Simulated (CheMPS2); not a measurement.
# DMRG/STO-3G run of [NO2]− (nitrite)

Aim: the vertical singlet–triplet gap of [NO2]− (nitrite) at DMRG/STO-3G, from 2 runs. 

Program for the calculation: CheMPS2 1.8.12.

2 further runs of the same task are left out: 2 set aside as unsound or not needed.

## 1. The structure to begin with

[NO2]−: 3 atoms, total charge -1, spin state singlet. SMILES: `O=N[O-]`. The shape is that of a GFN2-xTB optimisation.

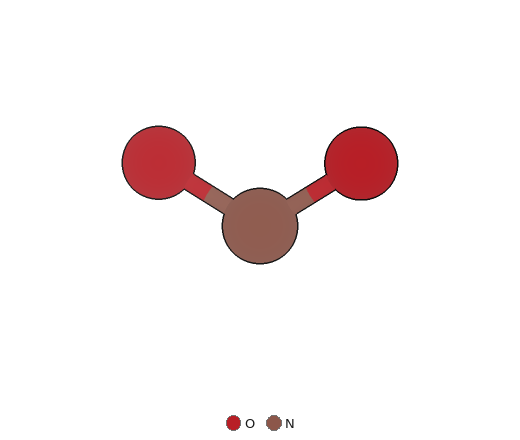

The structure, seen from a chosen angle (oxygen red, nitrogen brown).

## 2. The energy at DMRG/STO-3G

integrals.py

```python
from pyscf import ao2mo, cc, dft, gto, mcscf, mp, scf
from pyscf.tools import fcidump

geom = """
O      0.332300     1.015250     0.295330
N      0.330220    -0.248730     0.154080
O     -0.662520    -0.766520    -0.449410
"""
mol = gto.M(
    atom=geom,
    basis="sto-3g",
    charge=-1,
    verbose=3,
    max_memory=2000,
)
print("basis functions          = %d" % (mol.nao))
mf = scf.RHF(mol)
mf.conv_tol = 1e-10
mf.max_cycle = 200
mf.kernel()
if not mf.converged:
    mf = mf.newton().run(mf.mo_coeff, mf.mo_occ)
print(f"E(HF)                    = {mf.e_tot:.10f}")
# single-reference ladder for comparison
ref = mf
pt = mp.MP2(ref, frozen=3).run()
mycc = cc.CCSD(ref, frozen=3)
mycc.max_cycle = 150
mycc.kernel()
print("E(MP2)                   = %.10f" % (pt.e_tot))
if mycc.converged:
    print(f"E(CCSD)                  = {mycc.e_tot:.10f}")
    print("CCSD(T) total energy     = %.10f" % (mycc.e_tot + mycc.ccsd_t()))
    print(f"T1                       = {mycc.get_t1_diagnostic():.4f}")
# a few density functionals on the same geometry and basis
ks = dft.RKS(mol, xc="tpss").set(conv_tol=1e-9, verbose=3).run()
if ks.converged:
    print("E(TPSS)                  = %.8f" % (ks.e_tot))
ks = dft.RKS(mol, xc="pbe0").set(conv_tol=1e-9, verbose=3).run()
if ks.converged:
    print("E(PBE0)                  = %.8f" % (ks.e_tot))
ks = dft.RKS(mol, xc="bhandhlyp").set(conv_tol=1e-9, verbose=3).run()
if ks.converged:
    print(f"E(BHLYP)                 = {ks.e_tot:.8f}")
# write the integrals of the correlated orbitals
cas = mcscf.CASCI(mf, 12, 18)
h1, ecore = cas.get_h1eff()
fcidump.from_integrals("FCIDUMP", h1, cas.get_h2eff(), 12, 18, nuc=ecore, ms=0)
# exact diagonalisation in the same space
ci = mcscf.CASCI(mf, 12, (9, 9))
ci.fix_spin_(ss=0)
ci.fcisolver.conv_tol = 1e-10
ci.fcisolver.max_cycle = 200
ci.kernel()
print("E(FCI)                   = %.10f" % (ci.e_tot))
```

dmrg.input

```
FCIDUMP = FCIDUMP
GROUP = 0
MULTIPLICITY = 1
NELECTRONS = 18
IRREP = 0
EXCITATION = 0
SWEEP_STATES = 12, 25, 50, 100, 100
SWEEP_ENERGY_CONV = 1e-04, 1e-04, 1e-04, 1e-04, 1e-06
SWEEP_MAX_SWEEPS = 2, 3, 2, 3, 6
SWEEP_NOISE_PREFAC = 0.5, 0.05, 0.05, 0.005, 0.0
SWEEP_DVDSON_RTOL = 3e-05, 3e-05, 3e-05, 3e-05, 3e-06
NOCC = 0
NACT = 12
NVIR = 0
MOLCAS_FIEDLER = TRUE
PRINT_CORR = FALSE
TMP_FOLDER = .
```

On the command line:

```sh
python integrals.py && chemps2 --file=dmrg.input
```

What it wrote:

```text
$ python integrals.py
basis functions          = 15
converged SCF energy = -201.161873192379
E(HF)                    = -201.1618731924
E(RMP2) = -201.31759575731  E_corr = -0.155722564931075
E(SCS-RMP2) = -201.318204779306  E_corr = -0.156331586926674
E(CCSD) = -201.3314657699319  E_corr = -0.1695925775524938
E(MP2)                   = -201.3175957573
E(CCSD)                  = -201.3314657699
CCSD(T) correction = -0.0125653314710039
CCSD(T) total energy     = -201.3440311014
T1                       = 0.0226
converged SCF energy = -202.220341941257
E(TPSS)                  = -202.22034194
converged SCF energy = -201.971020428884
E(PBE0)                  = -201.97102043
converged SCF energy = -202.055666292291
E(BHLYP)                 = -202.05566629
CASCI E = -201.346723635066  E(CI) = -73.9478574538202  S^2 = 0.0000000
E(FCI)                   = -201.3467236351

$ chemps2 --file=dmrg.input

Running chemps2 version 1.8.12 () with the following options:

   FCIDUMP            = FCIDUMP
   GROUP              = c1
   MULTIPLICITY       = 1
   NELECTRONS         = 18
   IRREP              = A
   EXCITATION         = 0
   SWEEP_STATES       = [ 12 ; 25 ; 50 ; 100 ; 100 ]
   SWEEP_ENERGY_CONV  = [ 0.0001 ; 0.0001 ; 0.0001 ; 0.0001 ; 1e-06 ]
   SWEEP_MAX_SWEEPS   = [ 2 ; 3 ; 2 ; 3 ; 6 ]
   SWEEP_NOISE_PREFAC = [ 0.5 ; 0.05 ; 0.05 ; 0.005 ; 0 ]
   SWEEP_DVDSON_RTOL  = [ 3e-05 ; 3e-05 ; 3e-05 ; 3e-05 ; 3e-06 ]
   NOCC               = [ 0 ]
   NACT               = [ 12 ]
   NVIR               = [ 0 ]
   MOLCAS_2RDM        =
   MOLCAS_3RDM        =
   MOLCAS_F4RDM       =
   MOLCAS_FOCK        =
   MOLCAS_FIEDLER     = TRUE
   MOLCAS_MPS         = FALSE
   MOLCAS_STATE_AVG   = FALSE
   PRINT_CORR         = FALSE
   TMP_FOLDER         = .

CheMPS2::Hamiltonian : Reading FCIDUMP file FCIDUMP
CheMPS2::Hamiltonian : Finished reading FCIDUMP file FCIDUMP
   EdmistonRuedenberg::FiedlerGlobal : Cost function at start = 185.538679233427
   EdmistonRuedenberg::FiedlerGlobal : Cost function at end   = 115.30188263606
   EdmistonRuedenberg::FiedlerGlobal : Reordering = [ 5, 9, 7, 0, 1, 2, 10, 4, 11, 8, 3, 6 ].

   CheMPS2: a spin-adapted implementation of DMRG for ab initio quantum chemistry

   Stats: nIt(DAVIDSON) = 14
Energy at sites (10, 11) is -198.977030719435
   Stats: nIt(DAVIDSON) = 18
Energy at sites (9, 10) is -199.620354490728
   Stats: nIt(DAVIDSON) = 23
Energy at sites (8, 9) is -200.910115061294
   Stats: nIt(DAVIDSON) = 15
Energy at sites (7, 8) is -200.986028495371
   Stats: nIt(DAVIDSON) = 8
Energy at sites (6, 7) is -201.064376789113
   Stats: nIt(DAVIDSON) = 7
Energy at sites (5, 6) is -201.070232586929
   Stats: nIt(DAVIDSON) = 6
Energy at sites (4, 5) is -201.06927926404
   Stats: nIt(DAVIDSON) = 8
Energy at sites (3, 4) is -201.072574552817
   Stats: nIt(DAVIDSON) = 11
Energy at sites (2, 3) is -201.075231915633
   Stats: nIt(DAVIDSON) = 3
Energy at sites (1, 2) is -201.075227356985
******************************************************************
***  Information on left sweep 0 of instruction 0:
***     Elapsed wall time        = 0.623313 seconds
***     Minimum energy           = -201.075231915633
***     Maximum discarded weight = 0
******************************************************************
   Stats: nIt(DAVIDSON) = 1
Energy at sites (0, 1) is -201.075227356985
   Stats: nIt(DAVIDSON) = 1
Energy at sites (1, 2) is -201.075227356985
   Stats: nIt(DAVIDSON) = 5
Energy at sites (2, 3) is -201.075231914889
   Stats: nIt(DAVIDSON) = 10
Energy at sites (3, 4) is -201.075487845197
   Stats: nIt(DAVIDSON) = 14
Energy at sites (4, 5) is -201.080538201607
   Stats: nIt(DAVIDSON) = 11
Energy at sites (5, 6) is -201.137694306138
   Stats: nIt(DAVIDSON) = 9
Energy at sites (6, 7) is -201.167970899384
   Stats: nIt(DAVIDSON) = 10
Energy at sites (7, 8) is -201.298547675949
   Stats: nIt(DAVIDSON) = 10
Energy at sites (8, 9) is -201.309137696936
   Stats: nIt(DAVIDSON) = 4
Energy at sites (9, 10) is -201.309004026107
******************************************************************
***  Information on right sweep 0 of instruction 0:
***     Elapsed wall time        = 0.31413 seconds
***     Minimum energy           = -201.309137696936
***     Maximum discarded weight = 0.000543704125569918
***     Energy difference with respect to previous leftright sweep = 201.309004026107
******************************************************************
[... 10 site updates ...]
******************************************************************
***  Information on left sweep 1 of instruction 0:
***     Elapsed wall time        = 0.165254 seconds
***     Minimum energy           = -201.335602115849
***     Maximum discarded weight = 0.000446885219441522
******************************************************************
[... 10 site updates ...]
******************************************************************
***  Information on right sweep 1 of instruction 0:
***     Elapsed wall time        = 0.175206 seconds
***     Minimum energy           = -201.338957810477
***     Maximum discarded weight = 0.000704335000496439
***     Energy difference with respect to previous leftright sweep = 0.0284567825154909
******************************************************************
***  Information on completed instruction 0:
***     The reduced virtual dimension DSU(2)               = 12
***     The total number of reduced MPS variables          = 617
***     Minimum energy encountered during all instructions = -201.338957810477
***     Minimum energy encountered during the last sweep   = -201.338957810477
***     Maximum discarded weight during the last sweep     = 0.000704335000496439
******************************************************************
[... 10 site updates ...]
******************************************************************
***  Information on left sweep 0 of instruction 1:
***     Elapsed wall time        = 0.220323 seconds
***     Minimum energy           = -201.342266858236
***     Maximum discarded weight = 2.16902511262569e-05
******************************************************************
[... 10 site updates ...]
******************************************************************
***  Information on right sweep 0 of instruction 1:
***     Elapsed wall time        = 0.271677 seconds
***     Minimum energy           = -201.344846775194
***     Maximum discarded weight = 0.000142462763173098
***     Energy difference with respect to previous leftright sweep = 0.00730804237400662
******************************************************************
[... 10 site updates ...]
******************************************************************
***  Information on left sweep 1 of instruction 1:
***     Elapsed wall time        = 0.236863 seconds
***     Minimum energy           = -201.345321869255
***     Maximum discarded weight = 0.000139637400133591
******************************************************************
[... 10 site updates ...]
******************************************************************
***  Information on right sweep 1 of instruction 1:
***     Elapsed wall time        = 0.22113 seconds
***     Minimum energy           = -201.345616863887
***     Maximum discarded weight = 0.000146380418742849
***     Energy difference with respect to previous leftright sweep = 0.000436909189943435
******************************************************************
[... 10 site updates ...]
******************************************************************
***  Information on left sweep 2 of instruction 1:
***     Elapsed wall time        = 0.214371 seconds
***     Minimum energy           = -201.345620655749
***     Maximum discarded weight = 0.000136949618004313
******************************************************************
[... 10 site updates ...]
******************************************************************
***  Information on right sweep 2 of instruction 1:
***     Elapsed wall time        = 0.214388 seconds
***     Minimum energy           = -201.345626072857
***     Maximum discarded weight = 0.000137583961990191
***     Energy difference with respect to previous leftright sweep = 7.33938639996268e-06
******************************************************************
***  Information on completed instruction 1:
***     The reduced virtual dimension DSU(2)               = 25
***     The total number of reduced MPS variables          = 2296
***     Minimum energy encountered during all instructions = -201.345626072857
***     Minimum energy encountered during the last sweep   = -201.345626072857
***     Maximum discarded weight during the last sweep     = 0.000137583961990191
******************************************************************
[... 10 site updates ...]
******************************************************************
***  Information on left sweep 0 of instruction 2:
***     Elapsed wall time        = 0.331468 seconds
***     Minimum energy           = -201.346347145939
***     Maximum discarded weight = 3.11435636519488e-06
******************************************************************
[... 10 site updates ...]
******************************************************************
***  Information on right sweep 0 of instruction 2:
***     Elapsed wall time        = 0.387101 seconds
***     Minimum energy           = -201.346535332608
***     Maximum discarded weight = 9.49980994087511e-06
***     Energy difference with respect to previous leftright sweep = 0.00132211474542032
******************************************************************
[... 10 site updates ...]
******************************************************************
***  Information on left sweep 1 of instruction 2:
***     Elapsed wall time        = 0.339609 seconds
***     Minimum energy           = -201.346604458224
***     Maximum discarded weight = 1.65763763173011e-05
******************************************************************
[... 10 site updates ...]
******************************************************************
***  Information on right sweep 1 of instruction 2:
***     Elapsed wall time        = 0.431816 seconds
***     Minimum energy           = -201.346611108633
***     Maximum discarded weight = 1.66362093532714e-05
***     Energy difference with respect to previous leftright sweep = 5.62555468945902e-05
******************************************************************
***  Information on completed instruction 2:
***     The reduced virtual dimension DSU(2)               = 50
***     The total number of reduced MPS variables          = 6213
***     Minimum energy encountered during all instructions = -201.346611108633
***     Minimum energy encountered during the last sweep   = -201.346611108633
***     Maximum discarded weight during the last sweep     = 1.66362093532714e-05
******************************************************************
[... 10 site updates ...]
******************************************************************
***  Information on left sweep 0 of instruction 3:
***     Elapsed wall time        = 0.504993 seconds
***     Minimum energy           = -201.346699335186
***     Maximum discarded weight = 2.51699383179759e-14
******************************************************************
[... 10 site updates ...]
******************************************************************
***  Information on right sweep 0 of instruction 3:
***     Elapsed wall time        = 0.447223 seconds
***     Minimum energy           = -201.34672286265
***     Maximum discarded weight = 2.2749012428574e-08
***     Energy difference with respect to previous leftright sweep = 0.000131392784822992
******************************************************************
[... 10 site updates ...]
******************************************************************
***  Information on left sweep 1 of instruction 3:
***     Elapsed wall time        = 0.328059 seconds
***     Minimum energy           = -201.346723588621
***     Maximum discarded weight = 3.19860363032704e-08
******************************************************************
[... 10 site updates ...]
******************************************************************
***  Information on right sweep 1 of instruction 3:
***     Elapsed wall time        = 0.300979 seconds
***     Minimum energy           = -201.3467235889
***     Maximum discarded weight = 3.20078266374022e-08
***     Energy difference with respect to previous leftright sweep = 5.84835788686178e-07
******************************************************************
***  Information on completed instruction 3:
***     The reduced virtual dimension DSU(2)               = 100
***     The total number of reduced MPS variables          = 17842
***     Minimum energy encountered during all instructions = -201.3467235889
***     Minimum energy encountered during the last sweep   = -201.3467235889
***     Maximum discarded weight during the last sweep     = 3.20078266374022e-08
******************************************************************
[... 10 site updates ...]
******************************************************************
***  Information on left sweep 0 of instruction 4:
***     Elapsed wall time        = 0.499276 seconds
***     Minimum energy           = -201.346723589685
***     Maximum discarded weight = 3.2060803782828e-08
******************************************************************
[... 10 site updates ...]
******************************************************************
***  Information on right sweep 0 of instruction 4:
***     Elapsed wall time        = 0.411222 seconds
***     Minimum energy           = -201.346723589711
***     Maximum discarded weight = 3.2068387198744e-08
***     Energy difference with respect to previous leftright sweep = 1.27897692436818e-11
******************************************************************
***  Information on completed instruction 4:
***     The reduced virtual dimension DSU(2)               = 100
***     The total number of reduced MPS variables          = 17922
***     Minimum energy encountered during all instructions = -201.346723589711
***     Minimum energy encountered during the last sweep   = -201.346723589711
***     Maximum discarded weight during the last sweep     = 3.2068387198744e-08
******************************************************************
```

It took 11 s on 1 thread of Arm Neoverse V2, shared host; peak memory 0.16 GiB.

(Continued in part 2 of 2.)
